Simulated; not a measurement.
# Molecular dynamics of ZrH₃O₂F₃ (part 1 of 4)

ZrH₃O₂F₃, computed with RKS B3LYP-D4/def2-SVP.

It belongs to a series of runs on one base structure; here: dynamics from the highest image of the converged band. Figures and captions count atoms from 1; the log counts them from 0 in places.

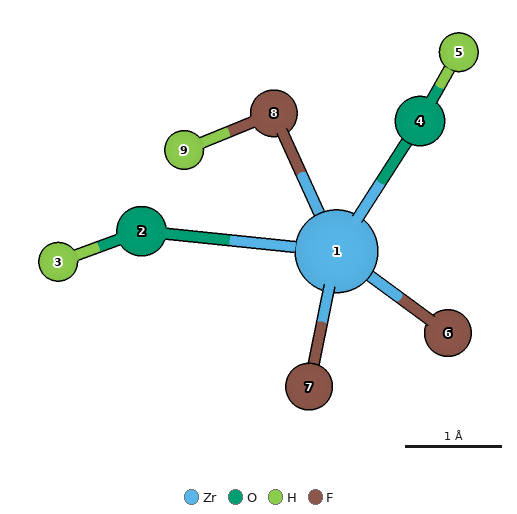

*The structure as given in the input (ball-and-stick view, seen at a tilt; atoms are numbered from 1 in the order of the input). Sticks mark near contacts.*

Key numbers:

- outcome: finished
- mean temperature over the second half: 437 K
- trajectory: 200 steps, 100 fs
- ensemble: nve
- temperature in the input: 100.0 K
- time step: 0.5 fs
- potential energy (last step): −13574.2006 eV
- mean-field energy (last step): −13573.9480 eV
- largest force (length of the vector) (last step): 1.467 eV/Å
- hardware: 4 threads of Arm Neoverse V1, 24 GiB of memory available, shared host
- wall time: 7 min (CPU time 27 min)
- peak memory: 0.28 GiB

Notes:

So short a trajectory is not equilibrated.

Input file:
```yaml
crystal:
  periodic: [false, false, false]
  atoms:
    - { symbol: Zr, position_ang: [0.069885, 0.116549, 0.00675] }
    - { symbol: O, position_ang: [-0.136362, 0.135096, 2.079913] }
    - { symbol: H, position_ang: [-0.539311, -0.333901, 2.816744] }
    - { symbol: O, position_ang: [1.722351, -0.486343, -0.734618] }
    - { symbol: H, position_ang: [2.577332, -0.768788, -1.064583] }
    - { symbol: F, position_ang: [-0.804633, 1.42637, -1.081607] }
    - { symbol: F, position_ang: [-1.104155, -1.384528, -0.197981] }
    - { symbol: F, position_ang: [1.04337, 1.805986, 1.187562] }
    - { symbol: H, position_ang: [0.586624, 1.226159, 1.96142] }
basis:
  gaussian: { orbitals: def2-SVP }
hamiltonian:
  xc: b3lyp
  dispersion: d4
md:
  timestep: 0.5
  n_steps: 200
  ensemble: nve
  temperature: 100.0
  initial_velocities: maxwell_boltzmann
  seed: 9602
```

Command:
```bash
dft run input.yaml --threads 4 --pin off --max-ram 5120MiB --backend cpu --events-out ev --progress --plain --runs-dir out
```

What the program printed:
```
Engine: dft, aarch64-unknown-linux-gnu
Functional definition: B3LYP
  parameter a0 = 0.2
  parameter ax = 0.72
  parameter ac = 0.81
  exchange = (1 - a0 - ax)*slater_x + ax*b88_x + a0*exact_x
  correlation = (1 - ac)*vwn_rpa_c + ac*lyp_c
1213 factors; integrals over basis functions are off by at most 2.6e-4 eV
mean field evaluation 1: about -13559.6155 eV, gradient 9.2e1 eV
mean field evaluation 2: about -13491.7086 eV, gradient 2.1e2 eV
mean field evaluation 4: about -13573.3064 eV, gradient 1.3e1 eV
mean field evaluation 8: about -13573.6180 eV, gradient 2.7e-1 eV
mean field evaluation 16: about -13573.6181 eV, gradient 1.9e-5 eV
mean field -13573.61810263 eV, -498.8212647428 hartree, gradient 1.9e-5 eV, S^2 0.000000; 0 other end points of the search recorded, 0 dependent functions left out
the calculation of the forces begins
reference -13573.61843964 eV, -498.8212771276 hartree; 29, 29 occupied and 87, 87 virtual orbitals, 1213 factors
md step     0: t =     0.00 fs  T =   100.0 K  F+E_penalty+E_count = -13573.88738726 eV  E_kin = 0.090482 eV  conserved = -13573.79690526 eV  (28 SCF iters)
these checks for a lower state are left out or cut short: starts, cluster_reference, orbital_swaps, neighbouring_geometries, increment
1213 factors; integrals over basis functions are off by at most 2.6e-4 eV
mean field -13573.61752887 eV, -498.8212436576 hartree, gradient 1.2e-5 eV, S^2 0.000000; 0 other end points of the search recorded, 0 dependent functions left out
the calculation of the forces begins
reference -13573.61786585 eV, -498.8212560412 hartree; 29, 29 occupied and 87, 87 virtual orbitals, 1213 factors
md step     1: t =     0.50 fs  T =    99.3 K  F+E_penalty+E_count = -13573.88678191 eV  E_kin = 0.089883 eV  conserved = -13573.79689918 eV  (33 SCF iters, 3 dispersion substeps)
[... from here on the SCF iterations and repeated set-up lines of each step are left out, up to the last step ...]
md step     2: t =     1.00 fs  T =    97.5 K  F+E_penalty+E_count = -13573.88508545 eV  E_kin = 0.088207 eV  conserved = -13573.79687834 eV  (33 SCF iters, 3 dispersion substeps)
md step     3: t =     1.50 fs  T =    94.8 K  F+E_penalty+E_count = -13573.88263360 eV  E_kin = 0.085782 eV  conserved = -13573.79685185 eV  (33 SCF iters, 3 dispersion substeps)
md step     4: t =     2.00 fs  T =    91.8 K  F+E_penalty+E_count = -13573.87985214 eV  E_kin = 0.083023 eV  conserved = -13573.79682926 eV  (25 SCF iters, 3 dispersion substeps)
md step     5: t =     2.50 fs  T =    88.7 K  F+E_penalty+E_count = -13573.87710225 eV  E_kin = 0.080285 eV  conserved = -13573.79681739 eV  (26 SCF iters, 3 dispersion substeps)
md step     6: t =     3.00 fs  T =    85.9 K  F+E_penalty+E_count = -13573.87457436 eV  E_kin = 0.077757 eV  conserved = -13573.79681747 eV  (26 SCF iters, 3 dispersion substeps)
md step     7: t =     3.50 fs  T =    83.4 K  F+E_penalty+E_count = -13573.87227123 eV  E_kin = 0.075446 eV  conserved = -13573.79682486 eV  (25 SCF iters, 3 dispersion substeps)
md step     8: t =     4.00 fs  T =    81.0 K  F+E_penalty+E_count = -13573.87008035 eV  E_kin = 0.073249 eV  conserved = -13573.79683182 eV  (25 SCF iters, 3 dispersion substeps)
md step     9: t =     4.50 fs  T =    78.5 K  F+E_penalty+E_count = -13573.86789648 eV  E_kin = 0.071065 eV  conserved = -13573.79683126 eV  (25 SCF iters, 3 dispersion substeps)
md step    10: t =     5.00 fs  T =    76.2 K  F+E_penalty+E_count = -13573.86573095 eV  E_kin = 0.068910 eV  conserved = -13573.79682107 eV  (25 SCF iters, 3 dispersion substeps)
md step    11: t =     5.50 fs  T =    74.0 K  F+E_penalty+E_count = -13573.86374285 eV  E_kin = 0.066937 eV  conserved = -13573.79680595 eV  (24 SCF iters, 3 dispersion substeps)
md step    12: t =     6.00 fs  T =    72.2 K  F+E_penalty+E_count = -13573.86216466 eV  E_kin = 0.065369 eV  conserved = -13573.79679533 eV  (25 SCF iters, 3 dispersion substeps)
md step    13: t =     6.50 fs  T =    71.1 K  F+E_penalty+E_count = -13573.86115782 eV  E_kin = 0.064361 eV  conserved = -13573.79679723 eV  (25 SCF iters, 3 dispersion substeps)
md step    14: t =     7.00 fs  T =    70.6 K  F+E_penalty+E_count = -13573.86068849 eV  E_kin = 0.063876 eV  conserved = -13573.79681287 eV  (25 SCF iters, 3 dispersion substeps)
md step    15: t =     7.50 fs  T =    70.4 K  F+E_penalty+E_count = -13573.86051009 eV  E_kin = 0.063675 eV  conserved = -13573.79683482 eV  (25 SCF iters, 3 dispersion substeps)
md step    16: t =     8.00 fs  T =    70.1 K  F+E_penalty+E_count = -13573.86027638 eV  E_kin = 0.063425 eV  conserved = -13573.79685141 eV  (26 SCF iters, 3 dispersion substeps)
md step    17: t =     8.50 fs  T =    69.5 K  F+E_penalty+E_count = -13573.85972188 eV  E_kin = 0.062869 eV  conserved = -13573.79685335 eV  (26 SCF iters, 3 dispersion substeps)
md step    18: t =     9.00 fs  T =    68.5 K  F+E_penalty+E_count = -13573.85880590 eV  E_kin = 0.061967 eV  conserved = -13573.79683894 eV  (26 SCF iters, 3 dispersion substeps)
md step    19: t =     9.50 fs  T =    67.3 K  F+E_penalty+E_count = -13573.85774124 eV  E_kin = 0.060927 eV  conserved = -13573.79681452 eV  (26 SCF iters, 3 dispersion substeps)
md step    20: t =    10.00 fs  T =    66.4 K  F+E_penalty+E_count = -13573.85689819 eV  E_kin = 0.060107 eV  conserved = -13573.79679096 eV  (26 SCF iters, 3 dispersion substeps)
md step    21: t =    10.50 fs  T =    66.2 K  F+E_penalty+E_count = -13573.85663672 eV  E_kin = 0.059858 eV  conserved = -13573.79677854 eV  (30 SCF iters, 3 dispersion substeps)
md step    22: t =    11.00 fs  T =    66.7 K  F+E_penalty+E_count = -13573.85714614 eV  E_kin = 0.060363 eV  conserved = -13573.79678265 eV  (26 SCF iters, 3 dispersion substeps)
md step    23: t =    11.50 fs  T =    68.0 K  F+E_penalty+E_count = -13573.85836013 eV  E_kin = 0.061558 eV  conserved = -13573.79680181 eV  (26 SCF iters, 3 dispersion substeps)
md step    24: t =    12.00 fs  T =    69.8 K  F+E_penalty+E_count = -13573.85997969 eV  E_kin = 0.063151 eV  conserved = -13573.79682835 eV  (26 SCF iters, 3 dispersion substeps)
md step    25: t =    12.50 fs  T =    71.6 K  F+E_penalty+E_count = -13573.86159313 eV  E_kin = 0.064742 eV  conserved = -13573.79685160 eV  (26 SCF iters, 3 dispersion substeps)
md step    26: t =    13.00 fs  T =    72.9 K  F+E_penalty+E_count = -13573.86284183 eV  E_kin = 0.065979 eV  conserved = -13573.79686274 eV  (26 SCF iters, 3 dispersion substeps)
md step    27: t =    13.50 fs  T =    73.7 K  F+E_penalty+E_count = -13573.86355627 eV  E_kin = 0.066698 eV  conserved = -13573.79685868 eV  (26 SCF iters, 3 dispersion substeps)
md step    28: t =    14.00 fs  T =    74.0 K  F+E_penalty+E_count = -13573.86379657 eV  E_kin = 0.066951 eV  conserved = -13573.79684558 eV  (26 SCF iters, 3 dispersion substeps)
md step    29: t =    14.50 fs  T =    74.0 K  F+E_penalty+E_count = -13573.86376633 eV  E_kin = 0.066933 eV  conserved = -13573.79683346 eV  (26 SCF iters, 3 dispersion substeps)
md step    30: t =    15.00 fs  T =    73.9 K  F+E_penalty+E_count = -13573.86365289 eV  E_kin = 0.066821 eV  conserved = -13573.79683173 eV  (26 SCF iters, 3 dispersion substeps)
md step    31: t =    15.50 fs  T =    73.7 K  F+E_penalty+E_count = -13573.86348459 eV  E_kin = 0.066642 eV  conserved = -13573.79684243 eV  (26 SCF iters, 3 dispersion substeps)
md step    32: t =    16.00 fs  T =    73.2 K  F+E_penalty+E_count = -13573.86309993 eV  E_kin = 0.066241 eV  conserved = -13573.79685888 eV  (25 SCF iters, 3 dispersion substeps)
md step    33: t =    16.50 fs  T =    72.3 K  F+E_penalty+E_count = -13573.86224957 eV  E_kin = 0.065380 eV  conserved = -13573.79686983 eV  (25 SCF iters, 3 dispersion substeps)
md step    34: t =    17.00 fs  T =    70.6 K  F+E_penalty+E_count = -13573.86076787 eV  E_kin = 0.063901 eV  conserved = -13573.79686651 eV  (25 SCF iters, 3 dispersion substeps)
md step    35: t =    17.50 fs  T =    68.4 K  F+E_penalty+E_count = -13573.85870810 eV  E_kin = 0.061861 eV  conserved = -13573.79684749 eV  (25 SCF iters, 3 dispersion substeps)
md step    36: t =    18.00 fs  T =    65.8 K  F+E_penalty+E_count = -13573.85636522 eV  E_kin = 0.059546 eV  conserved = -13573.79681939 eV  (25 SCF iters, 3 dispersion substeps)
md step    37: t =    18.50 fs  T =    63.4 K  F+E_penalty+E_count = -13573.85417674 eV  E_kin = 0.057384 eV  conserved = -13573.79679288 eV  (25 SCF iters, 3 dispersion substeps)
md step    38: t =    19.00 fs  T =    61.6 K  F+E_penalty+E_count = -13573.85255639 eV  E_kin = 0.055778 eV  conserved = -13573.79677793 eV  (25 SCF iters, 3 dispersion substeps)
md step    39: t =    19.50 fs  T =    60.7 K  F+E_penalty+E_count = -13573.85173840 eV  E_kin = 0.054959 eV  conserved = -13573.79677953 eV  (25 SCF iters, 3 dispersion substeps)
md step    40: t =    20.00 fs  T =    60.7 K  F+E_penalty+E_count = -13573.85169926 eV  E_kin = 0.054903 eV  conserved = -13573.79679584 eV  (24 SCF iters, 3 dispersion substeps)
md step    41: t =    20.50 fs  T =    61.2 K  F+E_penalty+E_count = -13573.85218704 eV  E_kin = 0.055368 eV  conserved = -13573.79681888 eV  (25 SCF iters, 3 dispersion substeps)
md step    42: t =    21.00 fs  T =    61.9 K  F+E_penalty+E_count = -13573.85284512 eV  E_kin = 0.056007 eV  conserved = -13573.79683823 eV  (25 SCF iters, 3 dispersion substeps)
md step    43: t =    21.50 fs  T =    62.5 K  F+E_penalty+E_count = -13573.85337504 eV  E_kin = 0.056529 eV  conserved = -13573.79684563 eV  (24 SCF iters, 3 dispersion substeps)
md step    44: t =    22.00 fs  T =    62.8 K  F+E_penalty+E_count = -13573.85366319 eV  E_kin = 0.056824 eV  conserved = -13573.79683947 eV  (25 SCF iters, 3 dispersion substeps)
md step    45: t =    22.50 fs  T =    63.0 K  F+E_penalty+E_count = -13573.85380429 eV  E_kin = 0.056978 eV  conserved = -13573.79682597 eV  (29 SCF iters, 3 dispersion substeps)
md step    46: t =    23.00 fs  T =    63.2 K  F+E_penalty+E_count = -13573.85400407 eV  E_kin = 0.057188 eV  conserved = -13573.79681597 eV  (25 SCF iters, 3 dispersion substeps)
md step    47: t =    23.50 fs  T =    63.7 K  F+E_penalty+E_count = -13573.85441351 eV  E_kin = 0.057595 eV  conserved = -13573.79681820 eV  (25 SCF iters, 3 dispersion substeps)
md step    48: t =    24.00 fs  T =    64.3 K  F+E_penalty+E_count = -13573.85499560 eV  E_kin = 0.058162 eV  conserved = -13573.79683359 eV  (25 SCF iters, 3 dispersion substeps)
md step    49: t =    24.50 fs  T =    64.8 K  F+E_penalty+E_count = -13573.85551186 eV  E_kin = 0.058657 eV  conserved = -13573.79685436 eV  (25 SCF iters, 3 dispersion substeps)
md step    50: t =    25.00 fs  T =    65.0 K  F+E_penalty+E_count = -13573.85564099 eV  E_kin = 0.058772 eV  conserved = -13573.79686888 eV  (25 SCF iters, 3 dispersion substeps)
md step    51: t =    25.50 fs  T =    64.4 K  F+E_penalty+E_count = -13573.85515722 eV  E_kin = 0.058289 eV  conserved = -13573.79686849 eV  (25 SCF iters, 3 dispersion substeps)
md step    52: t =    26.00 fs  T =    63.2 K  F+E_penalty+E_count = -13573.85406344 eV  E_kin = 0.057211 eV  conserved = -13573.79685242 eV  (25 SCF iters, 3 dispersion substeps)
md step    53: t =    26.50 fs  T =    61.6 K  F+E_penalty+E_count = -13573.85260670 eV  E_kin = 0.055779 eV  conserved = -13573.79682732 eV  (25 SCF iters, 3 dispersion substeps)
md step    54: t =    27.00 fs  T =    60.1 K  F+E_penalty+E_count = -13573.85117632 eV  E_kin = 0.054373 eV  conserved = -13573.79680376 eV  (25 SCF iters, 3 dispersion substeps)
md step    55: t =    27.50 fs  T =    59.0 K  F+E_penalty+E_count = -13573.85013985 eV  E_kin = 0.053349 eV  conserved = -13573.79679110 eV  (25 SCF iters, 3 dispersion substeps)
md step    56: t =    28.00 fs  T =    58.5 K  F+E_penalty+E_count = -13573.84969530 eV  E_kin = 0.052901 eV  conserved = -13573.79679383 eV  (25 SCF iters, 3 dispersion substeps)
md step    57: t =    28.50 fs  T =    58.6 K  F+E_penalty+E_count = -13573.84980073 eV  E_kin = 0.052991 eV  conserved = -13573.79680983 eV  (25 SCF iters, 3 dispersion substeps)
md step    58: t =    29.00 fs  T =    59.0 K  F+E_penalty+E_count = -13573.85020808 eV  E_kin = 0.053377 eV  conserved = -13573.79683128 eV  (25 SCF iters, 3 dispersion substeps)
md step    59: t =    29.50 fs  T =    59.4 K  F+E_penalty+E_count = -13573.85058519 eV  E_kin = 0.053737 eV  conserved = -13573.79684814 eV  (25 SCF iters, 3 dispersion substeps)
md step    60: t =    30.00 fs  T =    59.5 K  F+E_penalty+E_count = -13573.85067188 eV  E_kin = 0.053819 eV  conserved = -13573.79685282 eV  (24 SCF iters, 3 dispersion substeps)
md step    61: t =    30.50 fs  T =    59.2 K  F+E_penalty+E_count = -13573.85039651 eV  E_kin = 0.053552 eV  conserved = -13573.79684429 eV  (24 SCF iters, 3 dispersion substeps)
md step    62: t =    31.00 fs  T =    58.6 K  F+E_penalty+E_count = -13573.84988985 eV  E_kin = 0.053061 eV  conserved = -13573.79682918 eV  (24 SCF iters, 3 dispersion substeps)
md step    63: t =    31.50 fs  T =    58.1 K  F+E_penalty+E_count = -13573.84938204 eV  E_kin = 0.052564 eV  conserved = -13573.79681833 eV  (25 SCF iters, 3 dispersion substeps)
md step    64: t =    32.00 fs  T =    57.7 K  F+E_penalty+E_count = -13573.84903651 eV  E_kin = 0.052216 eV  conserved = -13573.79682019 eV  (25 SCF iters, 3 dispersion substeps)
md step    65: t =    32.50 fs  T =    57.5 K  F+E_penalty+E_count = -13573.84882159 eV  E_kin = 0.051986 eV  conserved = -13573.79683519 eV  (25 SCF iters, 3 dispersion substeps)
md step    66: t =    33.00 fs  T =    57.1 K  F+E_penalty+E_count = -13573.84850470 eV  E_kin = 0.051650 eV  conserved = -13573.79685509 eV  (24 SCF iters, 3 dispersion substeps)
md step    67: t =    33.50 fs  T =    56.3 K  F+E_penalty+E_count = -13573.84777809 eV  E_kin = 0.050910 eV  conserved = -13573.79686799 eV  (25 SCF iters, 3 dispersion substeps)
md step    68: t =    34.00 fs  T =    54.8 K  F+E_penalty+E_count = -13573.84644159 eV  E_kin = 0.049576 eV  conserved = -13573.79686532 eV  (25 SCF iters, 3 dispersion substeps)
md step    69: t =    34.50 fs  T =    52.7 K  F+E_penalty+E_count = -13573.84453554 eV  E_kin = 0.047689 eV  conserved = -13573.79684636 eV  (29 SCF iters, 3 dispersion substeps)
md step    70: t =    35.00 fs  T =    50.3 K  F+E_penalty+E_count = -13573.84235376 eV  E_kin = 0.045536 eV  conserved = -13573.79681804 eV  (25 SCF iters, 3 dispersion substeps)
md step    71: t =    35.50 fs  T =    48.1 K  F+E_penalty+E_count = -13573.84033728 eV  E_kin = 0.043546 eV  conserved = -13573.79679113 eV  (25 SCF iters, 3 dispersion substeps)
md step    72: t =    36.00 fs  T =    46.6 K  F+E_penalty+E_count = -13573.83890731 eV  E_kin = 0.042132 eV  conserved = -13573.79677511 eV  (25 SCF iters, 3 dispersion substeps)
md step    73: t =    36.50 fs  T =    45.9 K  F+E_penalty+E_count = -13573.83831663 eV  E_kin = 0.041542 eV  conserved = -13573.79677428 eV  (25 SCF iters, 3 dispersion substeps)
md step    74: t =    37.00 fs  T =    46.2 K  F+E_penalty+E_count = -13573.83858161 eV  E_kin = 0.041795 eV  conserved = -13573.79678621 eV  (24 SCF iters, 3 dispersion substeps)
md step    75: t =    37.50 fs  T =    47.2 K  F+E_penalty+E_count = -13573.83951978 eV  E_kin = 0.042717 eV  conserved = -13573.79680296 eV  (24 SCF iters, 3 dispersion substeps)
md step    76: t =    38.00 fs  T =    48.7 K  F+E_penalty+E_count = -13573.84087387 eV  E_kin = 0.044059 eV  conserved = -13573.79681466 eV  (26 SCF iters, 3 dispersion substeps)
md step    77: t =    38.50 fs  T =    50.5 K  F+E_penalty+E_count = -13573.84246489 eV  E_kin = 0.045651 eV  conserved = -13573.79681429 eV  (25 SCF iters, 3 dispersion substeps)
md step    78: t =    39.00 fs  T =    52.5 K  F+E_penalty+E_count = -13573.84429859 eV  E_kin = 0.047497 eV  conserved = -13573.79680187 eV  (25 SCF iters, 3 dispersion substeps)
md step    79: t =    39.50 fs  T =    55.0 K  F+E_penalty+E_count = -13573.84656334 eV  E_kin = 0.049778 eV  conserved = -13573.79678507 eV  (25 SCF iters, 3 dispersion substeps)
md step    80: t =    40.00 fs  T =    58.3 K  F+E_penalty+E_count = -13573.84951129 eV  E_kin = 0.052736 eV  conserved = -13573.79677528 eV  (25 SCF iters, 3 dispersion substeps)
md step    81: t =    40.50 fs  T =    62.4 K  F+E_penalty+E_count = -13573.85328431 eV  E_kin = 0.056504 eV  conserved = -13573.79678060 eV  (33 SCF iters, 3 dispersion substeps)
md step    82: t =    41.00 fs  T =    67.4 K  F+E_penalty+E_count = -13573.85779016 eV  E_kin = 0.060990 eV  conserved = -13573.79680061 eV  (33 SCF iters, 3 dispersion substeps)
md step    83: t =    41.50 fs  T =    72.8 K  F+E_penalty+E_count = -13573.86271034 eV  E_kin = 0.065884 eV  conserved = -13573.79682660 eV  (33 SCF iters, 3 dispersion substeps)
md step    84: t =    42.00 fs  T =    78.2 K  F+E_penalty+E_count = -13573.86763848 eV  E_kin = 0.070793 eV  conserved = -13573.79684542 eV  (33 SCF iters, 3 dispersion substeps)
md step    85: t =    42.50 fs  T =    83.4 K  F+E_penalty+E_count = -13573.87227283 eV  E_kin = 0.075424 eV  conserved = -13573.79684894 eV  (33 SCF iters, 3 dispersion substeps)
md step    86: t =    43.00 fs  T =    88.1 K  F+E_penalty+E_count = -13573.87654758 eV  E_kin = 0.079711 eV  conserved = -13573.79683666 eV  (33 SCF iters, 3 dispersion substeps)
md step    87: t =    43.50 fs  T =    92.6 K  F+E_penalty+E_count = -13573.88064391 eV  E_kin = 0.083828 eV  conserved = -13573.79681553 eV  (33 SCF iters, 3 dispersion substeps)
md step    88: t =    44.00 fs  T =    97.4 K  F+E_penalty+E_count = -13573.88488440 eV  E_kin = 0.088088 eV  conserved = -13573.79679603 eV  (33 SCF iters, 3 dispersion substeps)
md step    89: t =    44.50 fs  T =   102.5 K  F+E_penalty+E_count = -13573.88957138 eV  E_kin = 0.092784 eV  conserved = -13573.79678728 eV  (33 SCF iters, 3 dispersion substeps)
md step    90: t =    45.00 fs  T =   108.4 K  F+E_penalty+E_count = -13573.89484505 eV  E_kin = 0.098052 eV  conserved = -13573.79679351 eV  (29 SCF iters, 3 dispersion substeps)
md step    91: t =    45.50 fs  T =   114.7 K  F+E_penalty+E_count = -13573.90061794 eV  E_kin = 0.103805 eV  conserved = -13573.79681282 eV  (33 SCF iters, 3 dispersion substeps)
md step    92: t =    46.00 fs  T =   121.3 K  F+E_penalty+E_count = -13573.90660609 eV  E_kin = 0.109768 eV  conserved = -13573.79683858 eV  (33 SCF iters, 3 dispersion substeps)
md step    93: t =    46.50 fs  T =   127.7 K  F+E_penalty+E_count = -13573.91243671 eV  E_kin = 0.115574 eV  conserved = -13573.79686232 eV  (33 SCF iters, 3 dispersion substeps)
md step    94: t =    47.00 fs  T =   133.6 K  F+E_penalty+E_count = -13573.91778166 eV  E_kin = 0.120904 eV  conserved = -13573.79687807 eV  (33 SCF iters, 3 dispersion substeps)
md step    95: t =    47.50 fs  T =   138.8 K  F+E_penalty+E_count = -13573.92245213 eV  E_kin = 0.125567 eV  conserved = -13573.79688518 eV  (33 SCF iters, 3 dispersion substeps)
md step    96: t =    48.00 fs  T =   143.1 K  F+E_penalty+E_count = -13573.92640965 eV  E_kin = 0.129522 eV  conserved = -13573.79688802 eV  (33 SCF iters, 3 dispersion substeps)
```
